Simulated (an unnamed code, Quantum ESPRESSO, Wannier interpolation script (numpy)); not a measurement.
# 1 ML V on Ta(110), 1 substrate layers: anomalous Hall and Nernst conductivities from Wannier functions, part 2 of 2

Wanted: a Wannier model of 1 ML V on Ta(110), 1 substrate layers with spin–orbit coupling, checked against the run, and its Hall response.

unnamed code; PBE, plane waves, spinors with spin–orbit coupling; Wannier interpolation.

So far. Step 2 (The state with spin–orbit coupling): The run ends ferromagnetic, in the typed pattern. Step 3 (The Wannier set): The run wrote the overlaps, projections and energies for the next step.

**4. Sums over the zone**

Level of this step: Wannier interpolation of PBE plane-wave DFT on spinors with spin-orbit coupling, norm-conserving fully relativistic potentials; rigid bands, intrinsic parts; majority spin along the axis (Wannier interpolation script (numpy)).

Now the model is summed over the zone. Several meshes show the convergence; the finer ones use the symmetry of the state to skip equivalent points.

A script picks the subspace from the projections, lowers the spread by a short descent, and takes spin and orbital operators from the orthonormalised projections. Pairs of states closer than 0.02 eV are damped in the spin and orbital sums (the key broadening serves the optics alone). Meshes are rounded to multiples of the Wannier mesh, and the results are averaged over the point group, which imposes its zeros and equalities. The tops of the windows are set anew from the energies on the Wannier mesh. The cell holds 16.2 Å along the normal, vacuum included. Logs give S/cm of that cell; tables and results give the sheet's conductance, and components with a current or field along the normal have no meaning. The axis is that of the majority spin, which the programs print as a positive magnetization.

File berry.in:

```
seed = w
model = projections
fermi_energy = 1.63735
temperature = 100
threads = 2
electrons = 10
moments = -0.000 -0.000 -0.028  -0.000 0.000 1.345
meshes = 45 45 1  95 95 1  145 145 1
reduce_mesh = true
outer_window = -4.96 39.59
frozen_window = -4.96 4.64
subspace_iterations = 15
spread_steps = 150
start = atomic
broadening = 0.1
plane = -0.5 -0.5 -0.0  1 0 0  0 1 0
plane_points = 61
node_window = 0.2
node_mesh = 14
tight_binding_limit = true
bands_file = bands.tsv
path = 0 0 0  0.5 -0.5 0  0.62500005 -0.37499995 0  0.37499995 0.37499995 0  0 0 0  0.5 0 0
check_window = 1.5
```

Run with:

```bash
python berry.py berry.in
```

Output:

```text
Wannier interpolation of Berry-phase quantities

 bands 186, functions 36, k-points 25 (5 5 1), neighbours 8
 states in the outer window: 145 to 168; frozen: 18 to 22
 subspace: Omega_I = 33.8614 A^2 after 15 iterations; least singular value of the projections 6.07e-02; spread descent 53 steps; share on the trial orbitals 0.9599
 total spread 47.3161 A^2
   n      centre (A)                     spread (A^2)
   1    0.0000    0.0000    7.7916     1.3603
   2    0.0000    0.0000    7.7906     1.3543
   3    0.0000    0.0000    5.7153     1.5123
   4    0.0000    0.0000    5.6974     1.5171
   5    0.0000    0.0000    6.4345     1.7801
   6    0.0000    0.0000    6.4373     1.7684
[...]
sums are averaged over 4 operations of the point group (2 with time reversal)
 Fermi level of the model for 10 electrons at 100 K: 1.6077 eV (-30 meV from the typed one)

 bands on the path within 1.5 eV of the Fermi level: miss against the run's own, r.m.s. 10.8 meV, largest 57 meV (1525 levels)
 model ready after 10 s

 anomalous Hall conductivity at the Fermi level (S/cm)
   mesh            T = 0: yz          zx          xy    |  T: yz          zx          xy       seconds   points summed
   45   45    1          0.0         0.0      -184.7  |         0.0         0.0      -232.0       2.5      2025
   95   95    1          0.0         0.0      -262.4  |         0.0         0.0      -154.0       3.0      2500
  145  145    1          0.0         0.0      -231.5  |         0.0         0.0      -253.7       6.7      5625
 mesh 45 45 1: spin Hall z:xy x:yz y:zx    -163.2      -3.0      -9.2; orbital    1480.1      -7.4    1046.5; Nernst   0.000   0.000   0.833
 mesh 95 95 1: spin Hall z:xy x:yz y:zx    -155.1      -2.8      -9.5; orbital    1478.4      -6.4    1041.8; Nernst   0.000   0.000   1.346
 mesh 145 145 1: spin Hall z:xy x:yz y:zx    -153.2      -2.9      -9.6; orbital    1480.1      -6.2    1043.2; Nernst   0.000   0.000   0.414
 without the off-diagonal position elements, mesh 95 95 1, at T:         0.0         0.0      -150.4
 largest part removed by the averaging on the shifted mesh 45 45 1 (noise of model and mesh): ahc 1, shc 4, ohc 77

 at the Fermi level, T = 100 K: states below 10.000, density of states 2.801 /eV a cell
 anomalous Nernst conductivity yz zx xy (A/(m K)):     0.000     0.000     0.414
 plasma energies xx yy zz (eV):    2.824    2.137    0.000
 spin moment of the model (muB):    0.000    0.000    1.717
 orbital moment about the atoms (muB):   0.0000   0.0000  -0.0239
 spin Hall conductivity ((hbar/e) S/cm); rows current, columns field
   x         0.0        0.0        0.0
             0.0        0.0       -2.9
             0.0       57.0        0.0
   y         0.0        0.0        3.7
             0.0        0.0        0.0
            -9.6        0.0        0.0
   z         0.0     -153.2        0.0
           164.3        0.0        0.0
             0.0        0.0        0.0
 orbital (atom-centred) Hall conductivity ((hbar/e) S/cm); rows current, columns field
   x         0.0        0.0        0.0
             0.0        0.0       -6.2
             0.0    -1193.7        0.0
   y         0.0        0.0      170.7
             0.0        0.0        0.0
          1043.2        0.0        0.0
   z         0.0     1480.1        0.0
         -1555.8        0.0        0.0
             0.0        0.0        0.0
 Berry curvature dipole D_ab:   0.0000   0.0053   0.0000  -0.0048   0.0000   0.0000   0.0000   0.0000   0.0000

[...]
curvature map on 61 x 61 points: largest |Omega| x y z (A^2)       28.7       16.1      314.6

 touching points of neighbouring bands within 0.2 eV: 0 found (0 s; the search isn't exhaustive)
    k (fractional)              lower band  E-EF (eV)  Chern number

 done after 27 s
```

The job ended after 27 s (2 threads of Arm Neoverse V2, shared host; peak memory 0.55 GiB).

Counting electrons on the dense mesh moves the Fermi energy by -30 meV from the typed one; the mesh and smearing of the self-consistent run and the miss of the model all enter. All sums of the script use the moved value.

The model follows the run's bands within 1.5 eV of the Fermi energy to 11 meV r.m.s. and 57 meV at worst, inside the 50 and 400 meV that were set as limits.

Wannier model against the run's bands. Electronic bands along the path, in eV, zero at the Fermi level of the self-consistent run; # counts the bands kept:

| point | #7 | #8 | #9 | #10 | #11 | #12 | #13 | #14 |
| --- | --- | --- | --- | --- | --- | --- | --- | --- |
| Γ | -1.01 | -0.59 | -0.49 | -0.32 | 0.01 | 0.36 | 0.42 | 0.54 |
| Y | -1.07 | -0.32 | -0.14 | 0.63 | 0.71 | 1.56 | 1.82 | 1.94 |
| C0 | -1.35 | -0.58 | -0.56 | 0.06 | 0.60 | 0.70 | 0.93 | 1.29 |
| Σ0 | -1.35 | -0.58 | -0.56 | 0.06 | 0.60 | 0.70 | 0.93 | 1.29 |
| Γ | -1.01 | -0.59 | -0.49 | -0.32 | 0.01 | 0.36 | 0.42 | 0.54 |
| S | -0.87 | -0.49 | -0.28 | 0.10 | 0.66 | 0.71 | 0.72 | 1.17 |

The same for DFT:

| point | #7 | #8 | #9 | #10 | #11 | #12 | #13 | #14 |
| --- | --- | --- | --- | --- | --- | --- | --- | --- |
| Γ | -1.01 | -0.59 | -0.49 | -0.32 | 0.01 | 0.36 | 0.42 | 0.54 |
| Y | -1.05 | -0.31 | -0.13 | 0.63 | 0.72 | 1.58 | 1.82 | 1.93 |
| C0 | -1.35 | -0.58 | -0.56 | 0.06 | 0.59 | 0.70 | 0.93 | 1.29 |
| Σ0 | -1.35 | -0.58 | -0.56 | 0.06 | 0.59 | 0.70 | 0.93 | 1.29 |
| Γ | -1.01 | -0.59 | -0.49 | -0.32 | 0.01 | 0.36 | 0.42 | 0.54 |
| S | -0.87 | -0.49 | -0.33 | 0.07 | 0.64 | 0.65 | 0.71 | 1.18 |

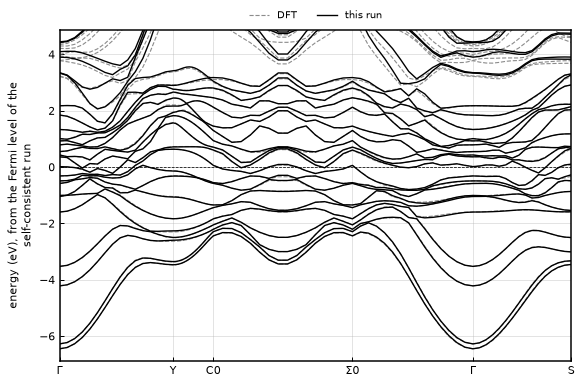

Electronic bands along the path; dashed: DFT.

On the meshes from coarse to fine the Hall conductance at 100 K reads -0.971, -0.645 and -1.062 e²/h. The last step changes it by about 39 %, so the sum is not converged.

On the meshes from coarse to fine the spin Hall component z:xy at 100 K reads -0.683, -0.650 and -0.642 (hbar/e) e²/h. The last step changes it by about 1 %, so at the Fermi energy the sum has settled for this model.

T = 100 K, mesh [145, 145, 1]. Table of anomalous Hall conductivity, xy by shift of the Fermi energy, zero at the neutral filling:

| shift of the Fermi energy (eV) | anomalous Hall conductivity, xy (e²/h) |
| --- | --- |
| -1.4 | 0.755 |
| -1.2 | 1.35 |
| -1.0 | 0.876 |
| -0.8 | 2.05 |
| -0.6 | 0.228 |
| -0.4 | -1.37 |
| -0.2 | 0.58 |
| 0.0 | -1.06 |
| 0.2 | -0.555 |
| 0.4 | -1.58 |
| 0.6 | -0.499 |
| 0.8 | -2.52 |
| 1.0 | 0.329 |
| 1.2 | 0.351 |
| 1.4 | -1.59 |

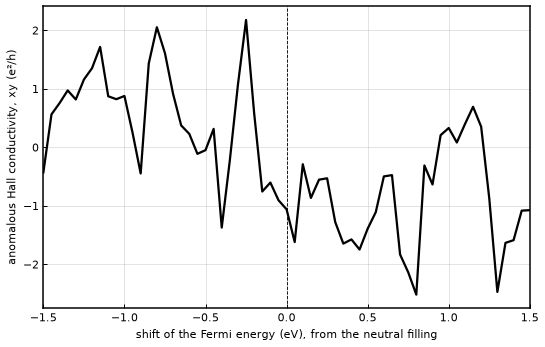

Anomalous Hall conductivity, xy against shift of the Fermi energy.

T = 100 K, mesh [145, 145, 1]. The spin Hall conductivity, z:xy by shift of the Fermi energy, zero at the neutral filling:

| shift of the Fermi energy (eV) | spin Hall conductivity, z:xy ((hbar/e) e²/h) |
| --- | --- |
| -1.50 | 0.354 |
| -1.25 | 0.325 |
| -1.00 | -0.383 |
| -0.75 | 0.245 |
| -0.50 | -0.167 |
| -0.25 | -1.62 |
| 0.00 | -0.642 |
| 0.25 | -0.253 |
| 0.50 | -1.66 |
| 0.75 | -1.48 |
| 1.00 | -0.949 |
| 1.25 | -0.828 |
| 1.50 | -0.712 |

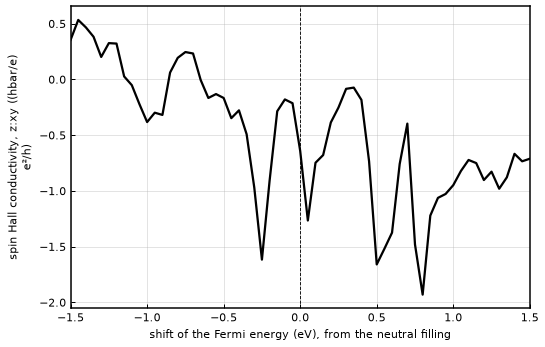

Spin Hall conductivity, z:xy, plotted against shift of the Fermi energy.

The orbital current is built from atom-centred L of all projected shells; its size, and at times its sign, hang on that choice and on the model.

T = 100 K, mesh [145, 145, 1]. The orbital Hall conductivity, z:xy by shift of the Fermi energy, zero at the neutral filling:

| shift of the Fermi energy (eV) | orbital Hall conductivity, z:xy ((hbar/e) e²/h) |
| --- | --- |
| -1.50 | 3.47 |
| -1.25 | 4.26 |
| -1.00 | 4.15 |
| -0.75 | 7.69 |
| -0.50 | 6.18 |
| -0.25 | 5.55 |
| 0.00 | 6.20 |
| 0.25 | 7.38 |
| 0.50 | 7.38 |
| 0.75 | 7.70 |
| 1.00 | 6.21 |
| 1.25 | 5.89 |
| 1.50 | 4.63 |

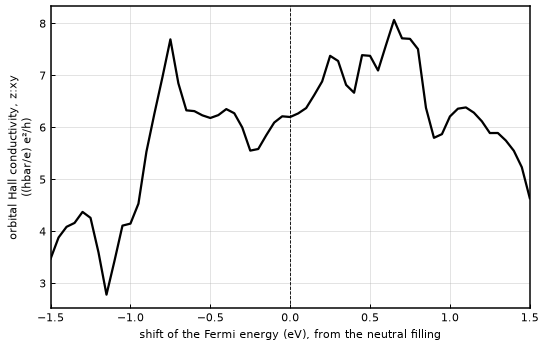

Orbital Hall conductivity, z:xy, plotted against shift of the Fermi energy.

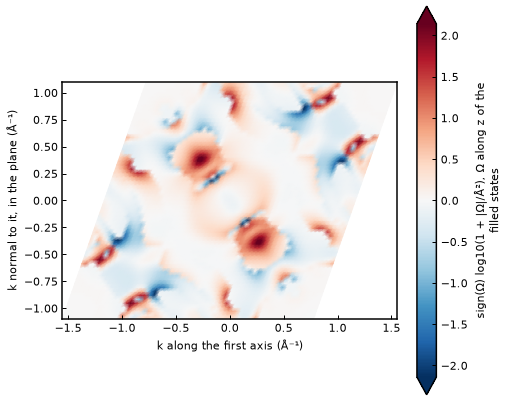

Sign(Ω) log10(1 + |Ω|/Å²), Ω along z of the filled states over k along [1.0, 0.0, 0.0] and k along [0.0, 1.0, 0.0].

**5. A changed input**

The frozen window is ended under the Fermi energy on purpose, to show what it protects.

File berry.in:

```
seed = w
model = projections
fermi_energy = 1.63735
temperature = 100
threads = 2
electrons = 10
moments = -0.000 -0.000 -0.028  -0.000 0.000 1.345
meshes = 45 45 1  95 95 1
reduce_mesh = true
outer_window = -4.96 39.59
subspace_iterations = 15
spread_steps = 150
start = atomic
broadening = 0.1
frozen_window = -4.96 1.14
bands_file = bands.tsv
path = 0 0 0  0.5 -0.5 0  0.62500005 -0.37499995 0  0.37499995 0.37499995 0  0 0 0  0.5 0 0
check_window = 1.5
```

Run with:

```bash
python berry.py berry.in
```

Output:

```text
Wannier interpolation of Berry-phase quantities

 bands 186, functions 36, k-points 25 (5 5 1), neighbours 8
 states in the outer window: 145 to 168; frozen: 7 to 10
 subspace: Omega_I = 31.7893 A^2 after 15 iterations; least singular value of the projections 6.07e-02; spread descent 65 steps; share on the trial orbitals 0.9532
 total spread 44.6262 A^2
   n      centre (A)                     spread (A^2)
   1    0.0000    0.0000    7.7695     1.3402
   2    0.0000    0.0000    7.7653     1.3388
   3    0.0000    0.0000    5.7318     1.3099
   4    0.0000    0.0000    5.7184     1.3226
   5    0.0000    0.0000    6.4218     1.6984
   6    0.0000    0.0000    6.4248     1.6574
[...]
sums are averaged over 4 operations of the point group (2 with time reversal)
 Fermi level of the model for 10 electrons at 100 K: 1.8590 eV (+222 meV from the typed one)

 bands on the path within 1.5 eV of the Fermi level: miss against the run's own, r.m.s. 121.6 meV, largest 602 meV (1460 levels)
 model ready after 9 s

 anomalous Hall conductivity at the Fermi level (S/cm)
   mesh            T = 0: yz          zx          xy    |  T: yz          zx          xy       seconds   points summed
   45   45    1          0.0         0.0        27.7  |         0.0         0.0        20.2       2.5      2025
   95   95    1          0.0         0.0        28.4  |         0.0         0.0        25.3       3.0      2500
 mesh 45 45 1: spin Hall z:xy x:yz y:zx    -163.2     -10.8       1.0; orbital    1411.7     -51.9     599.2; Nernst   0.000   0.000   0.423
 mesh 95 95 1: spin Hall z:xy x:yz y:zx    -161.7     -10.8       1.9; orbital    1413.8     -55.7     568.8; Nernst   0.000   0.000   0.261
 largest part removed by the averaging on the shifted mesh 45 45 1 (noise of model and mesh): ahc 1, shc 7, ohc 11

 at the Fermi level, T = 100 K: states below 10.004, density of states 2.079 /eV a cell
 anomalous Nernst conductivity yz zx xy (A/(m K)):     0.000     0.000     0.261
 plasma energies xx yy zz (eV):    2.006    2.211    0.000
 spin moment of the model (muB):    0.000    0.000    2.077
 orbital moment about the atoms (muB):   0.0000   0.0000  -0.0243
 spin Hall conductivity ((hbar/e) S/cm); rows current, columns field
   x         0.0        0.0        0.0
             0.0        0.0      -10.8
             0.0       75.4        0.0
   y         0.0        0.0       -1.1
             0.0        0.0        0.0
             1.9        0.0        0.0
   z         0.0     -161.7        0.0
           189.5        0.0        0.0
             0.0        0.0        0.0
 orbital (atom-centred) Hall conductivity ((hbar/e) S/cm); rows current, columns field
   x         0.0        0.0        0.0
             0.0        0.0      -55.7
             0.0     -942.3        0.0
   y         0.0        0.0      114.7
             0.0        0.0        0.0
           568.8        0.0        0.0
   z         0.0     1413.8        0.0
         -1192.7        0.0        0.0
             0.0        0.0        0.0
 Berry curvature dipole D_ab:   0.0000   0.0017   0.0000   0.0086   0.0000   0.0000   0.0000   0.0000   0.0000

[...]
done after 15 s
```

Wall time 15 s (2 threads); peak memory 0.55 GiB; 21 s of CPU time.

Read from the output:

```yaml
gauge_invariant_spread: 31.79 Å²
miss_along_the_path_near_the_fermi_energy_r_m_s: 0.1216 eV
miss_along_the_path_near_the_fermi_energy_largest: 0.6023 eV
total_spread: 44.63 Å²
```

The miss along the path goes from 11 to 122 meV r.m.s. This model isn't held to the run's states at the Fermi energy, so its sums don't count.

**6. A changed input**

One choice of the model is changed to see whether the results hang on it: a long subspace iteration.

berry.in: that of step 5 with these lines changed.

```diff
@@ -10,3 +10,3 @@
 outer_window = -4.96 39.59
-subspace_iterations = 15
+frozen_window = -4.96 4.64
 spread_steps = 150
@@ -14,3 +14,3 @@
 broadening = 0.1
-frozen_window = -4.96 1.14
+subspace_iterations = 120
 bands_file = bands.tsv
```

Run with:

```bash
python berry.py berry.in
```

Output:

```text
Wannier interpolation of Berry-phase quantities

 bands 186, functions 36, k-points 25 (5 5 1), neighbours 8
 states in the outer window: 145 to 168; frozen: 18 to 22
 subspace: Omega_I = 33.3803 A^2 after 120 iterations; least singular value of the projections 5.90e-02; spread descent 150 steps; share on the trial orbitals 0.9431
 total spread 44.0819 A^2
   n      centre (A)                     spread (A^2)
   1    0.0013   -0.0127    7.9120     1.3025
   2    0.0013   -0.0252    7.8910     1.2909
   3    0.0019   -0.0026    5.7897     1.5184
   4    0.0008   -0.0090    5.7560     1.5209
   5   -0.0040    0.0000    6.4336     1.7088
   6   -0.0018    0.0000    6.4473     1.6872
[...]
sums are averaged over 4 operations of the point group (2 with time reversal)
 Fermi level of the model for 10 electrons at 100 K: 1.6097 eV (-28 meV from the typed one)

 bands on the path within 1.5 eV of the Fermi level: miss against the run's own, r.m.s. 9.7 meV, largest 48 meV (1522 levels)
 model ready after 39 s

 anomalous Hall conductivity at the Fermi level (S/cm)
   mesh            T = 0: yz          zx          xy    |  T: yz          zx          xy       seconds   points summed
   45   45    1          0.0         0.0      -273.6  |         0.0         0.0      -289.5       2.4      2025
   95   95    1          0.0         0.0      -265.6  |         0.0         0.0      -302.3       3.0      2500
 mesh 45 45 1: spin Hall z:xy x:yz y:zx    -154.4      -3.1     -10.0; orbital    1465.3      41.5    1045.4; Nernst   0.000   0.000   0.549
 mesh 95 95 1: spin Hall z:xy x:yz y:zx    -148.3      -3.0      -9.5; orbital    1462.0      41.9    1054.3; Nernst   0.000   0.000   0.473
 largest part removed by the averaging on the shifted mesh 45 45 1 (noise of model and mesh): ahc 0, shc 4, ohc 25

 at the Fermi level, T = 100 K: states below 10.001, density of states 2.808 /eV a cell
 anomalous Nernst conductivity yz zx xy (A/(m K)):     0.000     0.000     0.473
 plasma energies xx yy zz (eV):    2.859    2.139    0.000
 spin moment of the model (muB):    0.000    0.000    1.715
 orbital moment about the atoms (muB):   0.0000   0.0000  -0.0238
 spin Hall conductivity ((hbar/e) S/cm); rows current, columns field
   x         0.0        0.0        0.0
             0.0        0.0       -3.0
             0.0       55.4        0.0
   y         0.0        0.0        4.8
             0.0        0.0        0.0
            -9.5        0.0        0.0
   z         0.0     -148.3        0.0
           165.1        0.0        0.0
             0.0        0.0        0.0
 orbital (atom-centred) Hall conductivity ((hbar/e) S/cm); rows current, columns field
   x         0.0        0.0        0.0
             0.0        0.0       41.9
             0.0    -1203.3        0.0
   y         0.0        0.0      144.5
             0.0        0.0        0.0
          1054.3        0.0        0.0
   z         0.0     1462.0        0.0
         -1574.3        0.0        0.0
             0.0        0.0        0.0
 Berry curvature dipole D_ab:   0.0000   0.0168   0.0000  -0.0032   0.0000   0.0000   0.0000   0.0000   0.0000

[...]
done after 44 s
```

It took 45 s on 2 threads; peak memory 0.55 GiB; 50 s of CPU time.

Numbers from this step:

| Quantity | Value |
| --- | --- |
| gauge-invariant spread | 33.38 Å² |
| miss along the path near the Fermi energy, r.m.s. | 0.009656 eV |
| miss along the path near the Fermi energy, largest | 0.04800 eV |
| total spread | 44.08 Å² |

On the same mesh the Hall value goes from -0.645 to -1.27 e²/h, a change of 96 %, on a mesh that isn't converged, so noise and choice aren't told apart. The Nernst value goes from 2.2 to 0.77 nA/K.

**7. What came out**

```
state                                                     : ferromagnetic
anomalous Hall conductivity at 100 K, σ_xy                : -1.062 e²/h
anomalous Nernst conductivity at 100 K                    : 0.67 nA/K, in doubt
spin Hall conductivity z:xy (spin:current,field) at 100 K : -0.642 (hbar/e) e²/h
Wannier functions                                         : 36, miss along the path 11 meV r.m.s. near the Fermi energy
```

What this shows: At 100 K the intrinsic Hall conductivity of the sheet is -1.06 e²/h (in doubt, see below). The spin Hall conductivity z:xy is -0.642 (hbar/e) e²/h. In doubt: the Hall value (not converged in the mesh) and the Nernst value (not converged in the mesh). A shift of the Fermi energy by ±0.1 eV moves the largest component between -1.62 and -0.291 e²/h, so doping, disorder or another functional can change it much. The curvature is concentrated in small spots (up to 315 Å² on the map), which is why the sums need dense meshes. In the results only the spin Hall component with the spin along the moments is given; where spin–orbit splittings are small, it also hangs on the damping of close pairs (0.02 eV here). Only the intrinsic part is computed; wherever there are carriers, scattering adds side-jump and skew parts of either sign. The typed magnetic state was kept; it was not shown to be the lowest, and a real sample may order otherwise. The atoms were not relaxed.

[Logs and program files are shortened in this print: banners, set-up blocks, solver, clock and traceback lines can be left out without a mark of their own.]

[Logs are printed without paths, hosts, clocks, repeated set-up lines and the standing remarks that a program may print on its own settings, such as how far it seeks lower states.]

[Hosts, paths, dates, database ids (printed as entryN), source tags and the programs' standing remarks are cut or masked in the printed files.]

[Where a cell is said to come from a database of computed structures, the database is the Materials Project.]

[Lattice constants of own cells that a recipe calls measured were typed without a cited source.]

[This study's Quantum ESPRESSO runs used version 7.5.]
